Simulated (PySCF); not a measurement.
Run report: CH$_{7}$ClOSi, frequency calculation

CH$_{7}$ClOSi, computed with RKS PBE0-D4/def2-SVP, density fitting (PySCF 2.14.0).

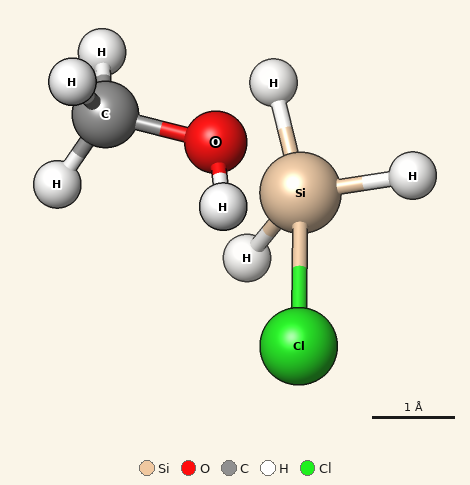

The input geometry (ball-and-stick view, seen at a tilt). Bond lengths as drawn: Cl–Si 2.29 Å, C–H 1.09 Å, C–O 1.41 Å, H–O 0.98 Å and H–Si 1.45 to 1.49 Å.

## Input
```python
import json, numpy as np
from pyscf import gto, scf, dft, mp, cc
EV, BOHR = 27.211386245988, 0.529177210903
mol = gto.M(atom="""
Si -1.043500 0.297700 0.953400
O 0.789800 0.001100 0.173900
C 0.894600 -0.739900 -1.023000
H -0.764100 0.623200 2.341300
H -2.187700 0.485300 0.066100
H -1.065100 -1.194200 1.032400
H 1.054800 0.931900 0.035500
Cl -0.435300 2.430000 0.391500
H 1.945900 -0.894700 -1.271900
H 0.419000 -1.703200 -0.848400
H 0.391500 -0.237300 -1.850900
""", basis="def2-svp", charge=0, spin=0, max_memory=8670, verbose=0)
def mean_field(mol, dm=None):
    mf = dft.RKS(mol, xc="pbe0").density_fit()
    mf.conv_tol = 1e-9; mf.grids.level = 4
    mf.kernel(dm0=dm)
    if not mf.converged: mf = mf.newton().run(mf.mo_coeff, mf.mo_occ)
    assert mf.converged
    return mf
def d4(mol):
    from pyscf.dispersion.dftd4 import DFTD4Dispersion
    real = gto.M(atom=[(mol.atom_pure_symbol(i), mol.atom_coord(i)) for i in range(11)], unit='B', charge=mol.charge, spin=None, basis='def2-svp', verbose=0)
    r = DFTD4Dispersion(real, xc="pbe0", atm=True).get_dispersion(grad=True); return r["energy"], r["gradient"]
def energy_and_gradient(mol, dm=None):
    mf = mean_field(mol, dm); e, g = d4(mol)
    return mf, (mf.e_tot + e) * EV, (mf.nuc_grad_method().kernel()[:11] + g) * EV / BOHR
out = {}
from pyscf.hessian import thermo
mf = mean_field(mol); n = mol.natm; h = mf.Hessian().kernel(); x0 = mol.atom_coords()
for i in range(n):
    for a in range(3):
        g = []
        for s in (1, -1):
            x = x0.copy(); x[i, a] += s * 0.005; g.append(d4(mol.set_geom_(x, unit='B', inplace=False))[1])
        h[i, :, a, :] += (g[0] - g[1]) / 0.01
for i in range(n): h[i, i] -= h[i].sum(0)  # translational sum rule: the analytic Hessian lacks the grid's response
w = thermo.harmonic_analysis(mol, h, imaginary_freq=False)['freq_wavenumber']; r = w[w > 0] * 1.239842e-4; T = [298.15, 498.15, 698.15, 898.15]
print("Vibrations: " + " ".join(f"{a:.2f}" for a in w) + f" cm⁻¹, zero-point energy {r.sum() / 2:.6f} eV")
A = [r.sum() / 2 + 8.617333e-5 * t * np.log(1 - np.exp(-r / 8.617333e-5 / t)).sum() for t in T]
out.update(energy=(mf.e_tot + d4(mol)[0]) * EV, converged=True, hessian=(h.transpose(0, 2, 1, 3).reshape(3 * n, -1) * EV / BOHR**2).round(5).tolist(), temperatures=T, free_energy=A)
out['s2'] = mf.spin_square()[0]; out['nelec'] = mol.nelec
print(f"Total energy {out['energy']:.6f} eV, <S^2> {out['s2']:.4f}")
json.dump(out, open("out.json", "w"), default=float)
```

Hardware: 4 threads of Arm Neoverse V2, 23 GiB of memory available, shared host.

Launched with:
```bash
OMP_NUM_THREADS=4 python run.py
```

## Output
```
Vibrations: -331.60 -221.07 -108.63 -26.33 216.25 275.42 392.90 561.16 646.86 726.22 853.35 1005.50 1099.37 1111.84 1127.88 1166.51 1352.47 1440.97 1463.81 1479.62 2205.72 2368.94 2442.80 3141.98 3247.72 3278.99 3602.03 cm⁻¹, zero-point energy 2.182638 eV
Total energy -23578.465629 eV, <S^2> 0.0000
```

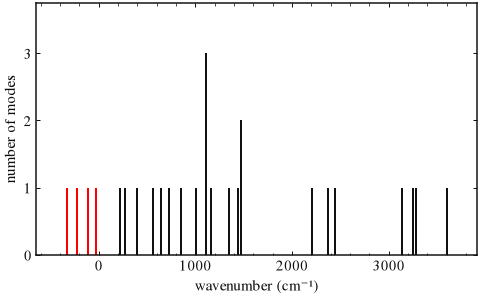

Harmonic vibrational wavenumbers from the force constants; neighbouring modes closer than 18 cm⁻¹ are counted in one stick, and imaginary ones are drawn at negative wavenumbers. 27 modes from 332i to 3602 cm⁻¹, 4 imaginary beyond 8i (332i, 221i, 109i, 26i cm⁻¹): not a minimum.

## Results in brief

| quantity | value |
| --- | --- |
| outcome | converged |
| total energy | −23578.4656 eV |
| wall time | 2 min (CPU time 7.3 min) |
| peak memory | 1.4 GiB |
